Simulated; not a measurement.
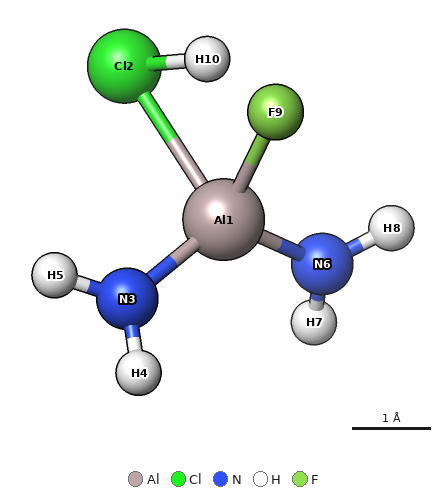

**Figure 1.** The structure as given in the input (ball-and-stick view, seen at a tilt; atoms are numbered from 1 in the order of the input). Sticks mark near contacts. Bond lengths as drawn: Al–Cl 2.46 Å, Al–F 1.80 Å, Al–N 1.77 Å, Cl–H 1.47 Å and H–N 1.01 Å.

**Molecular dynamics, with input and output: AlN₂H₅ClF (part 1 of 3)**

System: AlN₂H₅ClF.
Method: RKS r2SCAN-D4/def2-SVP.

It belongs to a series of runs on one base structure; here: dynamics from the highest image of the converged band. Figures and captions count atoms from 1; the log counts them from 0 in places.

Output
```
Engine: dft, aarch64-unknown-linux-gnu
Functional definition: r2SCAN
  parameter k0 = 0.174
  parameter k1 = 0.065
  parameter a1 = 4.9479
  exchange = r2scan_x(k0 = k0, k1 = k1, a1 = a1)
  correlation = r2scan_c
1170 factors; their error is unknown
mean field evaluation 1: about -24872.8708 eV, gradient 8.7e1 eV
mean field evaluation 2: about -24839.3911 eV, gradient 1.4e2 eV
mean field evaluation 4: about -24887.5651 eV, gradient 5.9e0 eV
mean field evaluation 8: about -24887.6411 eV, gradient 1.4e-1 eV
mean field evaluation 16: about -24887.5775 eV, gradient 1.4e-4 eV
mean field -24887.57750824 eV, -914.6016040218 hartree, gradient 4.8e-5 eV, S^2 0.000000; 0 other end points of the search recorded, 0 dependent functions left out
the calculation of the forces begins
reference -24887.57751936 eV, -914.6016044304 hartree; 29, 29 occupied and 74, 74 virtual orbitals, 1170 factors
md step     0: t =     0.00 fs  T =   300.0 K  F+E_penalty+E_count = -24887.62860558 eV  E_kin = 0.310224 eV  conserved = -24887.31838158 eV  (28 SCF iters)
these checks for a lower state are left out or cut short: starts, cluster_reference, orbital_swaps, neighbouring_geometries, increment
1170 factors; their error is unknown
mean field -24887.57180711 eV, -914.6013945092 hartree, gradient 1.9e-5 eV, S^2 0.000000; 0 other end points of the search recorded, 0 dependent functions left out
the calculation of the forces begins
reference -24887.57181823 eV, -914.6013949180 hartree; 29, 29 occupied and 74, 74 virtual orbitals, 1170 factors
md step     1: t =     0.50 fs  T =   294.6 K  F+E_penalty+E_count = -24887.62286732 eV  E_kin = 0.304616 eV  conserved = -24887.31825163 eV  (31 SCF iters)
[... from here on the SCF iterations and repeated set-up lines of each step are left out, up to the last step ...]
md step     2: t =     1.00 fs  T =   280.1 K  F+E_penalty+E_count = -24887.60759557 eV  E_kin = 0.289661 eV  conserved = -24887.31793426 eV  (31 SCF iters)
md step     3: t =     1.50 fs  T =   261.3 K  F+E_penalty+E_count = -24887.58774330 eV  E_kin = 0.270176 eV  conserved = -24887.31756696 eV  (31 SCF iters)
md step     4: t =     2.00 fs  T =   243.5 K  F+E_penalty+E_count = -24887.56909542 eV  E_kin = 0.251815 eV  conserved = -24887.31728068 eV  (31 SCF iters)
md step     5: t =     2.50 fs  T =   231.1 K  F+E_penalty+E_count = -24887.55618771 eV  E_kin = 0.239024 eV  conserved = -24887.31716364 eV  (31 SCF iters)
md step     6: t =     3.00 fs  T =   225.9 K  F+E_penalty+E_count = -24887.55088579 eV  E_kin = 0.233640 eV  conserved = -24887.31724541 eV  (31 SCF iters)
md step     7: t =     3.50 fs  T =   226.7 K  F+E_penalty+E_count = -24887.55190654 eV  E_kin = 0.234413 eV  conserved = -24887.31749340 eV  (32 SCF iters)
md step     8: t =     4.00 fs  T =   229.7 K  F+E_penalty+E_count = -24887.55535564 eV  E_kin = 0.237539 eV  conserved = -24887.31781665 eV  (31 SCF iters)
md step     9: t =     4.50 fs  T =   230.3 K  F+E_penalty+E_count = -24887.55620340 eV  E_kin = 0.238121 eV  conserved = -24887.31808225 eV  (31 SCF iters)
md step    10: t =     5.00 fs  T =   224.6 K  F+E_penalty+E_count = -24887.55039652 eV  E_kin = 0.232242 eV  conserved = -24887.31815481 eV  (31 SCF iters)
md step    11: t =     5.50 fs  T =   211.8 K  F+E_penalty+E_count = -24887.53694619 eV  E_kin = 0.218985 eV  conserved = -24887.31796102 eV  (31 SCF iters)
md step    12: t =     6.00 fs  T =   194.8 K  F+E_penalty+E_count = -24887.51898625 eV  E_kin = 0.201432 eV  conserved = -24887.31755432 eV  (31 SCF iters)
md step    13: t =     6.50 fs  T =   179.6 K  F+E_penalty+E_count = -24887.50285880 eV  E_kin = 0.185734 eV  conserved = -24887.31712526 eV  (31 SCF iters)
md step    14: t =     7.00 fs  T =   172.4 K  F+E_penalty+E_count = -24887.49515857 eV  E_kin = 0.178246 eV  conserved = -24887.31691224 eV  (31 SCF iters)
md step    15: t =     7.50 fs  T =   176.1 K  F+E_penalty+E_count = -24887.49912694 eV  E_kin = 0.182078 eV  conserved = -24887.31704894 eV  (31 SCF iters)
md step    16: t =     8.00 fs  T =   188.8 K  F+E_penalty+E_count = -24887.51265591 eV  E_kin = 0.195189 eV  conserved = -24887.31746686 eV  (32 SCF iters)
md step    17: t =     8.50 fs  T =   204.4 K  F+E_penalty+E_count = -24887.52931629 eV  E_kin = 0.211373 eV  conserved = -24887.31794279 eV  (30 SCF iters)
md step    18: t =     9.00 fs  T =   216.1 K  F+E_penalty+E_count = -24887.54171972 eV  E_kin = 0.223472 eV  conserved = -24887.31824781 eV  (29 SCF iters)
md step    19: t =     9.50 fs  T =   219.3 K  F+E_penalty+E_count = -24887.54502724 eV  E_kin = 0.226755 eV  conserved = -24887.31827181 eV  (32 SCF iters)
md step    20: t =    10.00 fs  T =   213.4 K  F+E_penalty+E_count = -24887.53871468 eV  E_kin = 0.220666 eV  conserved = -24887.31804897 eV  (32 SCF iters)
md step    21: t =    10.50 fs  T =   201.6 K  F+E_penalty+E_count = -24887.52613557 eV  E_kin = 0.208431 eV  conserved = -24887.31770415 eV  (32 SCF iters)
md step    22: t =    11.00 fs  T =   188.8 K  F+E_penalty+E_count = -24887.51262577 eV  E_kin = 0.195244 eV  conserved = -24887.31738143 eV  (32 SCF iters)
md step    23: t =    11.50 fs  T =   179.9 K  F+E_penalty+E_count = -24887.50323836 eV  E_kin = 0.186045 eV  conserved = -24887.31719361 eV  (32 SCF iters)
md step    24: t =    12.00 fs  T =   177.7 K  F+E_penalty+E_count = -24887.50093013 eV  E_kin = 0.183732 eV  conserved = -24887.31719826 eV  (31 SCF iters)
md step    25: t =    12.50 fs  T =   182.0 K  F+E_penalty+E_count = -24887.50561947 eV  E_kin = 0.188228 eV  conserved = -24887.31739147 eV  (31 SCF iters)
md step    26: t =    13.00 fs  T =   190.1 K  F+E_penalty+E_count = -24887.51424915 eV  E_kin = 0.196540 eV  conserved = -24887.31770925 eV  (31 SCF iters)
md step    27: t =    13.50 fs  T =   197.1 K  F+E_penalty+E_count = -24887.52182828 eV  E_kin = 0.203791 eV  conserved = -24887.31803729 eV  (31 SCF iters)
md step    28: t =    14.00 fs  T =   198.3 K  F+E_penalty+E_count = -24887.52327095 eV  E_kin = 0.205035 eV  conserved = -24887.31823624 eV  (30 SCF iters)
md step    29: t =    14.50 fs  T =   190.9 K  F+E_penalty+E_count = -24887.51558737 eV  E_kin = 0.197396 eV  conserved = -24887.31819142 eV  (31 SCF iters)
md step    30: t =    15.00 fs  T =   175.8 K  F+E_penalty+E_count = -24887.49962167 eV  E_kin = 0.181742 eV  conserved = -24887.31787984 eV  (31 SCF iters)
md step    31: t =    15.50 fs  T =   157.5 K  F+E_penalty+E_count = -24887.48031896 eV  E_kin = 0.162902 eV  conserved = -24887.31741685 eV  (32 SCF iters)
md step    32: t =    16.00 fs  T =   143.0 K  F+E_penalty+E_count = -24887.46487678 eV  E_kin = 0.147850 eV  conserved = -24887.31702703 eV  (31 SCF iters)
md step    33: t =    16.50 fs  T =   137.7 K  F+E_penalty+E_count = -24887.45929770 eV  E_kin = 0.142376 eV  conserved = -24887.31692193 eV  (31 SCF iters)
md step    34: t =    17.00 fs  T =   143.2 K  F+E_penalty+E_count = -24887.46519589 eV  E_kin = 0.148037 eV  conserved = -24887.31715933 eV  (32 SCF iters)
md step    35: t =    17.50 fs  T =   156.0 K  F+E_penalty+E_count = -24887.47893031 eV  E_kin = 0.161329 eV  conserved = -24887.31760176 eV  (31 SCF iters)
md step    36: t =    18.00 fs  T =   169.9 K  F+E_penalty+E_count = -24887.49366488 eV  E_kin = 0.175651 eV  conserved = -24887.31801397 eV  (32 SCF iters)
md step    37: t =    18.50 fs  T =   178.6 K  F+E_penalty+E_count = -24887.50293660 eV  E_kin = 0.184726 eV  conserved = -24887.31821038 eV  (30 SCF iters)
md step    38: t =    19.00 fs  T =   179.3 K  F+E_penalty+E_count = -24887.50353780 eV  E_kin = 0.185397 eV  conserved = -24887.31814084 eV  (31 SCF iters)
md step    39: t =    19.50 fs  T =   172.6 K  F+E_penalty+E_count = -24887.49638509 eV  E_kin = 0.178507 eV  conserved = -24887.31787826 eV  (31 SCF iters)
md step    40: t =    20.00 fs  T =   162.4 K  F+E_penalty+E_count = -24887.48547105 eV  E_kin = 0.167916 eV  conserved = -24887.31755475 eV  (31 SCF iters)
md step    41: t =    20.50 fs  T =   153.3 K  F+E_penalty+E_count = -24887.47582936 eV  E_kin = 0.158530 eV  conserved = -24887.31729907 eV  (32 SCF iters)
md step    42: t =    21.00 fs  T =   149.2 K  F+E_penalty+E_count = -24887.47149055 eV  E_kin = 0.154292 eV  conserved = -24887.31719901 eV  (31 SCF iters)
md step    43: t =    21.50 fs  T =   151.6 K  F+E_penalty+E_count = -24887.47405608 eV  E_kin = 0.156769 eV  conserved = -24887.31728689 eV  (31 SCF iters)
md step    44: t =    22.00 fs  T =   159.2 K  F+E_penalty+E_count = -24887.48216571 eV  E_kin = 0.164629 eV  conserved = -24887.31753659 eV  (31 SCF iters)
md step    45: t =    22.50 fs  T =   168.3 K  F+E_penalty+E_count = -24887.49192041 eV  E_kin = 0.174053 eV  conserved = -24887.31786750 eV  (32 SCF iters)
md step    46: t =    23.00 fs  T =   174.1 K  F+E_penalty+E_count = -24887.49818753 eV  E_kin = 0.180030 eV  conserved = -24887.31815794 eV  (30 SCF iters)
md step    47: t =    23.50 fs  T =   172.4 K  F+E_penalty+E_count = -24887.49654035 eV  E_kin = 0.178263 eV  conserved = -24887.31827706 eV  (31 SCF iters)
md step    48: t =    24.00 fs  T =   161.6 K  F+E_penalty+E_count = -24887.48529084 eV  E_kin = 0.167151 eV  conserved = -24887.31813976 eV  (31 SCF iters)
md step    49: t =    24.50 fs  T =   144.1 K  F+E_penalty+E_count = -24887.46674666 eV  E_kin = 0.148978 eV  conserved = -24887.31776870 eV  (30 SCF iters)
md step    50: t =    25.00 fs  T =   125.2 K  F+E_penalty+E_count = -24887.44677333 eV  E_kin = 0.129455 eV  conserved = -24887.31731847 eV  (32 SCF iters)
md step    51: t =    25.50 fs  T =   111.6 K  F+E_penalty+E_count = -24887.43236735 eV  E_kin = 0.115353 eV  conserved = -24887.31701482 eV  (31 SCF iters)
md step    52: t =    26.00 fs  T =   107.5 K  F+E_penalty+E_count = -24887.42821374 eV  E_kin = 0.111193 eV  conserved = -24887.31702100 eV  (31 SCF iters)
md step    53: t =    26.50 fs  T =   113.1 K  F+E_penalty+E_count = -24887.43422981 eV  E_kin = 0.116905 eV  conserved = -24887.31732529 eV  (31 SCF iters)
md step    54: t =    27.00 fs  T =   123.8 K  F+E_penalty+E_count = -24887.44573561 eV  E_kin = 0.127986 eV  conserved = -24887.31774976 eV  (31 SCF iters)
md step    55: t =    27.50 fs  T =   133.5 K  F+E_penalty+E_count = -24887.45612775 eV  E_kin = 0.138056 eV  conserved = -24887.31807219 eV  (32 SCF iters)
md step    56: t =    28.00 fs  T =   137.4 K  F+E_penalty+E_count = -24887.46027358 eV  E_kin = 0.142118 eV  conserved = -24887.31815578 eV  (32 SCF iters)
md step    57: t =    28.50 fs  T =   134.1 K  F+E_penalty+E_count = -24887.45667740 eV  E_kin = 0.138679 eV  conserved = -24887.31799818 eV  (30 SCF iters)
md step    58: t =    29.00 fs  T =   125.6 K  F+E_penalty+E_count = -24887.44761301 eV  E_kin = 0.129916 eV  conserved = -24887.31769738 eV  (30 SCF iters)
md step    59: t =    29.50 fs  T =   116.3 K  F+E_penalty+E_count = -24887.43766410 eV  E_kin = 0.120277 eV  conserved = -24887.31738692 eV  (30 SCF iters)
md step    60: t =    30.00 fs  T =   110.7 K  F+E_penalty+E_count = -24887.43164784 eV  E_kin = 0.114466 eV  conserved = -24887.31718178 eV  (30 SCF iters)
md step    61: t =    30.50 fs  T =   111.8 K  F+E_penalty+E_count = -24887.43277737 eV  E_kin = 0.115627 eV  conserved = -24887.31714992 eV  (31 SCF iters)
md step    62: t =    31.00 fs  T =   120.2 K  F+E_penalty+E_count = -24887.44155441 eV  E_kin = 0.124252 eV  conserved = -24887.31730253 eV  (31 SCF iters)
md step    63: t =    31.50 fs  T =   133.4 K  F+E_penalty+E_count = -24887.45558095 eV  E_kin = 0.137987 eV  conserved = -24887.31759354 eV  (31 SCF iters)
md step    64: t =    32.00 fs  T =   147.4 K  F+E_penalty+E_count = -24887.47029946 eV  E_kin = 0.152372 eV  conserved = -24887.31792758 eV  (31 SCF iters)
md step    65: t =    32.50 fs  T =   157.0 K  F+E_penalty+E_count = -24887.48052242 eV  E_kin = 0.162342 eV  conserved = -24887.31818041 eV  (32 SCF iters)
md step    66: t =    33.00 fs  T =   158.8 K  F+E_penalty+E_count = -24887.48239786 eV  E_kin = 0.164161 eV  conserved = -24887.31823669 eV  (32 SCF iters)
md step    67: t =    33.50 fs  T =   151.9 K  F+E_penalty+E_count = -24887.47516793 eV  E_kin = 0.157119 eV  conserved = -24887.31804911 eV  (31 SCF iters)
md step    68: t =    34.00 fs  T =   139.4 K  F+E_penalty+E_count = -24887.46183621 eV  E_kin = 0.144151 eV  conserved = -24887.31768501 eV  (32 SCF iters)
md step    69: t =    34.50 fs  T =   126.4 K  F+E_penalty+E_count = -24887.44806308 eV  E_kin = 0.130742 eV  conserved = -24887.31732077 eV  (31 SCF iters)
md step    70: t =    35.00 fs  T =   118.3 K  F+E_penalty+E_count = -24887.43945274 eV  E_kin = 0.122300 eV  conserved = -24887.31715245 eV  (31 SCF iters)
md step    71: t =    35.50 fs  T =   117.3 K  F+E_penalty+E_count = -24887.43858876 eV  E_kin = 0.121318 eV  conserved = -24887.31727122 eV  (31 SCF iters)
md step    72: t =    36.00 fs  T =   121.9 K  F+E_penalty+E_count = -24887.44367085 eV  E_kin = 0.126073 eV  conserved = -24887.31759829 eV  (31 SCF iters)
md step    73: t =    36.50 fs  T =   127.4 K  F+E_penalty+E_count = -24887.44969355 eV  E_kin = 0.131753 eV  conserved = -24887.31794039 eV  (31 SCF iters)
md step    74: t =    37.00 fs  T =   128.9 K  F+E_penalty+E_count = -24887.45136017 eV  E_kin = 0.133244 eV  conserved = -24887.31811597 eV  (31 SCF iters)
md step    75: t =    37.50 fs  T =   123.6 K  F+E_penalty+E_count = -24887.44587469 eV  E_kin = 0.127825 eV  conserved = -24887.31805009 eV  (31 SCF iters)
md step    76: t =    38.00 fs  T =   112.5 K  F+E_penalty+E_count = -24887.43415517 eV  E_kin = 0.116367 eV  conserved = -24887.31778777 eV  (31 SCF iters)
md step    77: t =    38.50 fs  T =    99.4 K  F+E_penalty+E_count = -24887.42020528 eV  E_kin = 0.102758 eV  conserved = -24887.31744702 eV  (30 SCF iters)
md step    78: t =    39.00 fs  T =    89.1 K  F+E_penalty+E_count = -24887.40931589 eV  E_kin = 0.092159 eV  conserved = -24887.31715738 eV  (31 SCF iters)
md step    79: t =    39.50 fs  T =    86.1 K  F+E_penalty+E_count = -24887.40602652 eV  E_kin = 0.089009 eV  conserved = -24887.31701711 eV  (30 SCF iters)
md step    80: t =    40.00 fs  T =    92.3 K  F+E_penalty+E_count = -24887.41254964 eV  E_kin = 0.095478 eV  conserved = -24887.31707148 eV  (31 SCF iters)
md step    81: t =    40.50 fs  T =   107.1 K  F+E_penalty+E_count = -24887.42803394 eV  E_kin = 0.110728 eV  conserved = -24887.31730634 eV  (31 SCF iters)
md step    82: t =    41.00 fs  T =   126.8 K  F+E_penalty+E_count = -24887.44878926 eV  E_kin = 0.131138 eV  conserved = -24887.31765121 eV  (31 SCF iters)
md step    83: t =    41.50 fs  T =   146.4 K  F+E_penalty+E_count = -24887.46942002 eV  E_kin = 0.151427 eV  conserved = -24887.31799268 eV  (31 SCF iters)
md step    84: t =    42.00 fs  T =   160.9 K  F+E_penalty+E_count = -24887.48462967 eV  E_kin = 0.166426 eV  conserved = -24887.31820329 eV  (31 SCF iters)
md step    85: t =    42.50 fs  T =   167.3 K  F+E_penalty+E_count = -24887.49120634 eV  E_kin = 0.173016 eV  conserved = -24887.31819002 eV  (31 SCF iters)
md step    86: t =    43.00 fs  T =   165.8 K  F+E_penalty+E_count = -24887.48942357 eV  E_kin = 0.171474 eV  conserved = -24887.31794971 eV  (32 SCF iters)
md step    87: t =    43.50 fs  T =   160.0 K  F+E_penalty+E_count = -24887.48302766 eV  E_kin = 0.165432 eV  conserved = -24887.31759585 eV  (32 SCF iters)
md step    88: t =    44.00 fs  T =   154.9 K  F+E_penalty+E_count = -24887.47745429 eV  E_kin = 0.160136 eV  conserved = -24887.31731806 eV  (31 SCF iters)
md step    89: t =    44.50 fs  T =   154.4 K  F+E_penalty+E_count = -24887.47694378 eV  E_kin = 0.159670 eV  conserved = -24887.31727338 eV  (32 SCF iters)
md step    90: t =    45.00 fs  T =   159.3 K  F+E_penalty+E_count = -24887.48218728 eV  E_kin = 0.164707 eV  conserved = -24887.31748068 eV  (32 SCF iters)
md step    91: t =    45.50 fs  T =   166.6 K  F+E_penalty+E_count = -24887.49004674 eV  E_kin = 0.172239 eV  conserved = -24887.31780767 eV  (31 SCF iters)
md step    92: t =    46.00 fs  T =   171.6 K  F+E_penalty+E_count = -24887.49553474 eV  E_kin = 0.177471 eV  conserved = -24887.31806334 eV  (31 SCF iters)
md step    93: t =    46.50 fs  T =   170.8 K  F+E_penalty+E_count = -24887.49470497 eV  E_kin = 0.176589 eV  conserved = -24887.31811571 eV  (31 SCF iters)
md step    94: t =    47.00 fs  T =   163.2 K  F+E_penalty+E_count = -24887.48669960 eV  E_kin = 0.168749 eV  conserved = -24887.31795035 eV  (30 SCF iters)
md step    95: t =    47.50 fs  T =   151.2 K  F+E_penalty+E_count = -24887.47403475 eV  E_kin = 0.156384 eV  conserved = -24887.31765098 eV  (31 SCF iters)
md step    96: t =    48.00 fs  T =   139.3 K  F+E_penalty+E_count = -24887.46135105 eV  E_kin = 0.144008 eV  conserved = -24887.31734265 eV  (30 SCF iters)
md step    97: t =    48.50 fs  T =   131.8 K  F+E_penalty+E_count = -24887.45347532 eV  E_kin = 0.136337 eV  conserved = -24887.31713799 eV  (29 SCF iters)
md step    98: t =    49.00 fs  T =   132.0 K  F+E_penalty+E_count = -24887.45363341 eV  E_kin = 0.136528 eV  conserved = -24887.31710498 eV  (30 SCF iters)
md step    99: t =    49.50 fs  T =   140.3 K  F+E_penalty+E_count = -24887.46235005 eV  E_kin = 0.145094 eV  conserved = -24887.31725587 eV  (31 SCF iters)
md step   100: t =    50.00 fs  T =   154.5 K  F+E_penalty+E_count = -24887.47726001 eV  E_kin = 0.159717 eV  conserved = -24887.31754348 eV  (31 SCF iters)
md step   101: t =    50.50 fs  T =   170.2 K  F+E_penalty+E_count = -24887.49386183 eV  E_kin = 0.175990 eV  conserved = -24887.31787183 eV  (31 SCF iters)
md step   102: t =    51.00 fs  T =   182.7 K  F+E_penalty+E_count = -24887.50705738 eV  E_kin = 0.188941 eV  conserved = -24887.31811652 eV  (31 SCF iters)
md step   103: t =    51.50 fs  T =   188.5 K  F+E_penalty+E_count = -24887.51310928 eV  E_kin = 0.194944 eV  conserved = -24887.31816568 eV  (30 SCF iters)
md step   104: t =    52.00 fs  T =   187.0 K  F+E_penalty+E_count = -24887.51134894 eV  E_kin = 0.193372 eV  conserved = -24887.31797707 eV  (31 SCF iters)
md step   105: t =    52.50 fs  T =   181.0 K  F+E_penalty+E_count = -24887.50475986 eV  E_kin = 0.187135 eV  conserved = -24887.31762449 eV  (31 SCF iters)
md step   106: t =    53.00 fs  T =   175.5 K  F+E_penalty+E_count = -24887.49877667 eV  E_kin = 0.181489 eV  conserved = -24887.31728779 eV  (31 SCF iters)
md step   107: t =    53.50 fs  T =   175.4 K  F+E_penalty+E_count = -24887.49852166 eV  E_kin = 0.181360 eV  conserved = -24887.31716139 eV  (31 SCF iters)
md step   108: t =    54.00 fs  T =   182.3 K  F+E_penalty+E_count = -24887.50588366 eV  E_kin = 0.188556 eV  conserved = -24887.31732773 eV  (31 SCF iters)
md step   109: t =    54.50 fs  T =   194.0 K  F+E_penalty+E_count = -24887.51830010 eV  E_kin = 0.200603 eV  conserved = -24887.31769670 eV  (31 SCF iters)
md step   110: t =    55.00 fs  T =   205.1 K  F+E_penalty+E_count = -24887.53011230 eV  E_kin = 0.212044 eV  conserved = -24887.31806793 eV  (32 SCF iters)
md step   111: t =    55.50 fs  T =   210.2 K  F+E_penalty+E_count = -24887.53558773 eV  E_kin = 0.217328 eV  conserved = -24887.31825975 eV  (30 SCF iters)
md step   112: t =    56.00 fs  T =   206.5 K  F+E_penalty+E_count = -24887.53170609 eV  E_kin = 0.213504 eV  conserved = -24887.31820238 eV  (30 SCF iters)
```

The r2SCAN-D4/def2-SVP dynamics run behind this (10 atoms in its input) took 6.7 min of wall time on 4 threads of Arm Neoverse V1, with a peak memory of 0.17 GiB. Command: `dft run input.yaml --threads 4 --pin off --max-ram 5120MiB --backend cpu --events-out ev --progress --plain --runs-dir out`. The host was shared, and the program was a development build.
